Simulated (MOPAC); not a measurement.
**Run report: CH5Si, property calculation**

- system: CH5Si, multiplicity 2, SMILES [CH2][SiH3]
- method: PM7, unrestricted, dispersion built in, COSMO solvent acetonitrile (MOPAC 23.2.5)

The geometry was optimised with PM7.

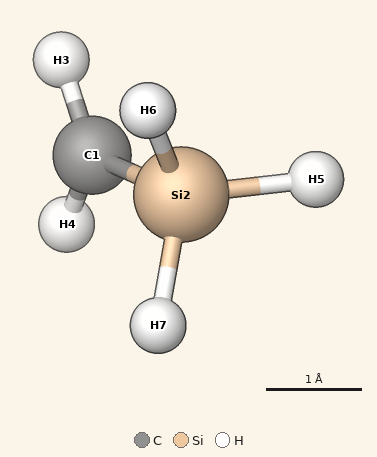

Figure 1. The input geometry (ball-and-stick view, seen at a tilt; atoms are numbered from 1 in the order of the input).

**Summary**

| quantity | value |
| --- | --- |
| outcome | converged |
| total energy | −10.661136 hartree |
| dispersion energy | −0.000109 hartree |
| heat of formation | 30.66 kcal/mol |
| basis functions | 18 |
| ⟨S²⟩ | 0.755 |
| dipole moment | 0.31 D |
| hardware | 1 thread of Intel Xeon (Sapphire Rapids), 128 GiB of memory available, shared host |
| peak memory | 0.11 GiB |

MOPAC's energies along a path are heats of formation.

**Input file (run.mop)**
```
PM7 DISP EPS=35.7 SPIN 1SCF DOUBLET MULLIK BONDS AUX(PRECISION=6) T=10M THREADS=1
job CH5Si

C     -0.170073 +1    -1.070667 +1     0.037674 +1
Si     0.133080 +1     0.701154 +1    -0.020902 +1
H     -1.128291 +1    -1.497198 +1     0.296487 +1
H      0.581772 +1    -1.806387 +1    -0.208250 +1
H     -0.198816 +1     1.171202 +1    -1.358950 +1
H     -0.698383 +1     1.397244 +1     0.948679 +1
H      1.532378 +1     0.994462 +1     0.248763 +1
```

Command:
```bash
mopac run.mop
```

**Log**
```
MOPAC v23.2.5
PM7 CALCULATION RESULTS

 *  PM7        - The PM7 Hamiltonian to be used
 *  DOUBLET    - SPIN STATE DEFINED AS A DOUBLET
 *  EPS=35.7   - USE COSMO IMPLICIT SOLVATION MODEL
 *  1SCF       - DO 1 SCF AND THEN STOP
 *  THREADS=1  - MULTI-THREADING NOT USED
 *  AUX        - OUTPUT AUXILIARY INFORMATION
 *  SPIN       - FINAL UHF SPIN MATRIX TO BE PRINTED
 *  DISP       - PRINT DISPERSION AND HYDROGEN BOND ENERGIES
 *  BONDS      - FINAL BOND-ORDER MATRIX TO BE PRINTED
 *  MULLIK     - THE MULLIKEN ANALYSIS TO BE PERFORMED
PM7 DISP EPS=35.7 SPIN 1SCF DOUBLET MULLIK BONDS AUX(PRECISION=6) T=10M THREADS=1
 job CH5Si

   ATOM   CHEMICAL          X               Y               Z
  NUMBER   SYMBOL      (ANGSTROMS)     (ANGSTROMS)     (ANGSTROMS)

     1       C         -0.17007300  *  -1.07066700  *   0.03767400  *
     2      Si          0.13308000  *   0.70115400  *  -0.02090200  *
     3       H         -1.12829100  *  -1.49719800  *   0.29648700  *
     4       H          0.58177200  *  -1.80638700  *  -0.20825000  *
     5       H         -0.19881600  *   1.17120200  *  -1.35895000  *
     6       H         -0.69838300  *   1.39724400  *   0.94867900  *
     7       H          1.53237800  *   0.99446200  *   0.24876300  *

          CARTESIAN COORDINATES

    NO.       ATOM           X           Y           Z

     1         C         -0.1701     -1.0707      0.0377
     2        Si          0.1331      0.7012     -0.0209
     3         H         -1.1283     -1.4972      0.2965
     4         H          0.5818     -1.8064     -0.2083
     5         H         -0.1988      1.1712     -1.3590
     6         H         -0.6984      1.3972      0.9487
     7         H          1.5324      0.9945      0.2488

           Empirical Formula: C H5 Si  =     7 atoms

      MOLECULAR POINT GROUP   :   Cs

 DOUBLET STATE CALCULATION

          UHF CALCULATION, NO. OF ALPHA ELECTRONS =    7
                           NO. OF BETA  ELECTRONS =    6

 -------------------------------------------------------------------------------
 PM7 DISP EPS=35.7 SPIN 1SCF DOUBLET MULLIK BONDS AUX(PRECISION=6) T=10M THREADS=1
 job CH5Si

     1SCF WAS SPECIFIED, SO BFGS WAS NOT USED
     SCF FIELD WAS ACHIEVED

                              PM7 CALCULATION

          FINAL HEAT OF FORMATION =         30.65644 KCAL/MOL =     128.26653 KJ/MOL

          TOTAL ENERGY            =      -6689.96413 KCAL/MOL = ELECTRONIC ENERGY + CORE-CORE REPULSION + SOLVATION ENERGY
          ENERGY OF ATOMS         =       6720.68911 KCAL/MOL
                              SUM =         30.72498 KCAL/MOL
          DISPERSION ENERGY       =         -0.06855 KCAL/MOL
                              SUM =         30.65644 KCAL/MOL = FINAL HEAT OF FORMATION

          VAN DER WAALS AREA      =         95.31 SQUARE ANGSTROMS

          TOTAL ENERGY            =       -290.10430 EV
          ELECTRONIC ENERGY       =       -285.83777 EV
          CORE-CORE REPULSION     =         -4.26653 EV

          DIELECTRIC ENERGY       =         -0.01732 EV
          COSMO AREA              =         95.31 SQUARE ANGSTROMS
          COSMO VOLUME            =         81.58 CUBIC ANGSTROMS

          IONIZATION POTENTIAL    =         10.007930 EV
          ALPHA SOMO LUMO (EV)    =        -10.008  1.899
          BETA  SOMO LUMO (EV)    =        -12.188 -0.002
          NO. OF ALPHA ELECTRONS  =          7
          NO. OF BETA  ELECTRONS  =          6
          MOLECULAR WEIGHT        =         45.1360         POINT GROUP:  Cs

          MOLECULAR DIMENSIONS (Angstroms)

            Atom       Atom       Distance
            H     7    H     3     3.64552
            H     4    H     6     3.42089
            H     4    H     5     1.99119

          SCF CALCULATIONS        =          2

          WALL-CLOCK TIME         =      0.008 SECONDS
          COMPUTATION TIME        =      0.008 SECONDS

   ATOM   CHEMICAL          X               Y               Z
  NUMBER   SYMBOL      (ANGSTROMS)     (ANGSTROMS)     (ANGSTROMS)

     1       C         -0.17007300  *  -1.07066700  *   0.03767400  *
     2      Si          0.13308000  *   0.70115400  *  -0.02090200  *
     3       H         -1.12829100  *  -1.49719800  *   0.29648700  *
     4       H          0.58177200  *  -1.80638700  *  -0.20825000  *
     5       H         -0.19881600  *   1.17120200  *  -1.35895000  *
     6       H         -0.69838300  *   1.39724400  *   0.94867900  *
     7       H          1.53237800  *   0.99446200  *   0.24876300  *

                             CARTESIAN COORDINATES

   1    C       -0.170073000    -1.070667000     0.037674000
   2   Si        0.133080000     0.701154000    -0.020902000
   3    H       -1.128291000    -1.497198000     0.296487000
   4    H        0.581772000    -1.806387000    -0.208250000
   5    H       -0.198816000     1.171202000    -1.358950000
   6    H       -0.698383000     1.397244000     0.948679000
   7    H        1.532378000     0.994462000     0.248763000

           Empirical Formula: C H5 Si  =     7 atoms

      MOLECULAR POINT GROUP   :   Cs

          ALPHA EIGENVALUES
 -24.17531 -17.45432 -14.70001 -12.92739 -12.53681 -12.31951 -10.00793   1.89853
   2.60010   2.60708   5.91786   6.35106   8.20696  21.06471  21.09304  21.81427
  21.89578  22.32035

           BETA EIGENVALUES
 -23.72997 -17.29345 -14.45101 -12.65148 -12.25466 -12.18804  -0.00223   2.10717
   2.62213   2.82532   6.09483   6.61326   8.25357  21.05769  21.12654  21.89274
  21.95151  22.33447

              NET ATOMIC CHARGES AND DIPOLE CONTRIBUTIONS

  ATOM NO.   TYPE          CHARGE      No. of ELECS.   s-Pop       p-Pop       d-Pop
    1          C          -0.451948        4.4519     1.15259     3.29935
    2         Si           0.044801        3.9552     0.90214     2.91981     0.13325
    3          H           0.158882        0.8411     0.84112
    4          H           0.158914        0.8411     0.84109
    5          H           0.033767        0.9662     0.96623
    6          H           0.027715        0.9723     0.97228
    7          H           0.027868        0.9721     0.97213
 DIPOLE           X         Y         Z       TOTAL
 POINT-CHG.     0.061     0.463    -0.080     0.474
 HYBRID        -0.128    -0.769     0.046     0.780
 SUM           -0.067    -0.306    -0.034     0.315

          ATOMIC ORBITAL ELECTRON POPULATIONS

     Atom    s        px        py        pz      x^2-y^2     xz        z^2       yz        xy
    1  C   1.15259   1.13923   1.15922   1.00090
    2 Si   0.90214   1.02940   0.85128   1.03913   0.03816   0.01449   0.02716   0.02526   0.02818
    3  H   0.84112
    4  H   0.84109
    5  H   0.96623
    6  H   0.97228
    7  H   0.97213

                    (SZ)    =    0.500000
                    (S**2)  =    0.754542

          SPIN DENSITY MATRIX

               S  C  1   PX  C  1   PY  C  1   PZ  C  1    S Si  2   PX Si  2
 ------------------------------------------------------------------------------
  S  C    1   0.026609
 PX  C    1   0.002318   0.104290
 PY  C    1   0.005342  -0.006706   0.042622
 PZ  C    1   0.004598   0.248827  -0.029172   0.892868
  S Si    2  -0.001177  -0.000243  -0.002966   0.001011  -0.007773
 PX Si    2   0.000383   0.000521   0.001281   0.001451   0.002766  -0.007374
 PY Si    2   0.002530   0.002766   0.007884   0.004516   0.010498  -0.004392
 PZ Si    2  -0.000246   0.000598  -0.000570   0.002226   0.002448  -0.003856
 X2 Si    2  -0.002615  -0.005507  -0.002498  -0.014398   0.000163   0.000155
 XZ Si    2   0.000125  -0.000918   0.000148  -0.003013   0.000159   0.000062
 Z2 Si    2  -0.001148   0.006529  -0.002579   0.023327   0.000493  -0.000189
 YZ Si    2  -0.000668  -0.029538   0.003160  -0.104176  -0.000328   0.000422
 XY Si    2   0.000781  -0.009204   0.002305  -0.025878  -0.000161   0.000347
  S  H    3  -0.002997   0.003329  -0.000800  -0.001872   0.001376  -0.000430
  S  H    4  -0.002998  -0.003841   0.000499   0.000324   0.001352  -0.000921
  S  H    5  -0.002920   0.030905  -0.008715   0.109937   0.000452   0.000251
  S  H    6  -0.002138  -0.014996  -0.001617  -0.054102  -0.000472   0.000018
  S  H    7  -0.002069  -0.016423  -0.001242  -0.050521  -0.000486   0.000255

              PY Si  2   PZ Si  2   X2 Si  2   XZ Si  2   Z2 Si  2   YZ Si  2
 ------------------------------------------------------------------------------
 PY Si    2  -0.040059
 PZ Si    2   0.005580  -0.021771
 X2 Si    2  -0.000668   0.000498   0.000691
 XZ Si    2  -0.000163   0.000086  -0.000005   0.000156
 Z2 Si    2  -0.000429  -0.000218  -0.000448   0.000047   0.001105
 YZ Si    2  -0.000613   0.002070   0.001969   0.000015  -0.003281   0.012933
 XY Si    2   0.000014   0.000368   0.000416   0.000116  -0.000898   0.003152
  S  H    3  -0.003812  -0.000044   0.000846   0.000106   0.001251   0.000718
  S  H    4  -0.003761   0.000109   0.002195   0.000212   0.001066  -0.000366
  S  H    5   0.001149   0.000155  -0.002300   0.000911   0.006180  -0.016938
  S  H    6  -0.000198   0.000553   0.001466  -0.000602  -0.001702   0.008128
  S  H    7  -0.000213   0.000471   0.002063   0.000245  -0.002134   0.007201

              XY Si  2    S  H  3    S  H  4    S  H  5    S  H  6    S  H  7
 ------------------------------------------------------------------------------
 XY Si    2   0.000906
  S  H    3  -0.002159  -0.029136
  S  H    4   0.001145   0.002950  -0.029135
  S  H    5  -0.004279   0.001188   0.001158   0.034760
  S  H    6   0.001227   0.002030   0.000080  -0.010859   0.009569
  S  H    7   0.002082   0.000059   0.002030  -0.010344   0.003871   0.008739

          ATOMIC ORBITAL SPIN POPULATIONS

    Atom   Total    s     px     py     pz   x^2-y^2  xz     z^2    yz     xy
         Atomic
    1  C  1.0664  0.027  0.104  0.043  0.893
    2 Si -0.0612 -0.008 -0.007 -0.040 -0.022  0.001  0.000  0.001  0.013  0.001
    3  H -0.0291 -0.029
    4  H -0.0291 -0.029
    5  H  0.0348  0.035
    6  H  0.0096  0.010
    7  H  0.0087  0.009

          BONDING CONTRIBUTION OF EACH ALPHA M.O.

  0.9904  1.0184  0.9720  0.8940  0.9628  0.9823  0.1672 -0.8829 -0.9378 -0.9517
 -0.9616 -0.9522 -0.9544 -0.0175 -0.0227 -0.1052 -0.0960 -0.1050

          BONDING CONTRIBUTION OF EACH BETA  M.O.

  1.0042  1.0357  0.9915  0.9883  0.9884  0.9887 -0.0966 -0.9138 -0.9318 -0.8685
 -0.9782 -0.9688 -0.9451 -0.0174 -0.0142 -0.0950 -0.0627 -0.1045

            (VALENCIES)   BOND ORDERS

     1  C     (3.926)     2 Si 1.044     3  H 0.953     4  H 0.953

     2 Si     (4.054)     1  C 1.044     7  H 0.989     6  H 0.989     5  H 0.980     3  H 0.017     4  H 0.017

     3  H     (0.975)     1  C 0.953     2 Si 0.017

     4  H     (0.975)     1  C 0.953     2 Si 0.017

     5  H     (0.999)     2 Si 0.980

     6  H     (0.999)     2 Si 0.989

     7  H     (0.999)     2 Si 0.989

           MULLIKEN POPULATION ANALYSIS

        MULLIKEN POPULATIONS AND CHARGES

      NO.  ATOM   POPULATION      CHARGE
        1    C     4.784849     -0.784849
        2   Si     3.502149      0.497851
        3    H     0.813968      0.186032
        4    H     0.813823      0.186177
        5    H     1.023018     -0.023018
        6    H     1.031145     -0.031145
        7    H     1.031048     -0.031048

 *                    *
 * JOB ENDED NORMALLY *
 *                    *

 TOTAL JOB TIME:             0.02 SECONDS

 == MOPAC DONE ==
```

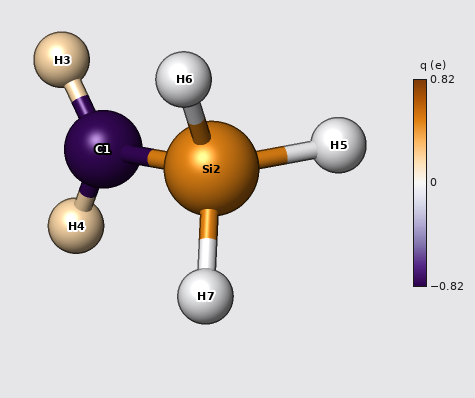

Figure 2. Mulliken charges, as the colour of each atom (ball-and-stick view, seen at a tilt; atoms are numbered from 1 in the order of the input). By element: C −0.78, Si +0.50 and H −0.03 to +0.19 e.
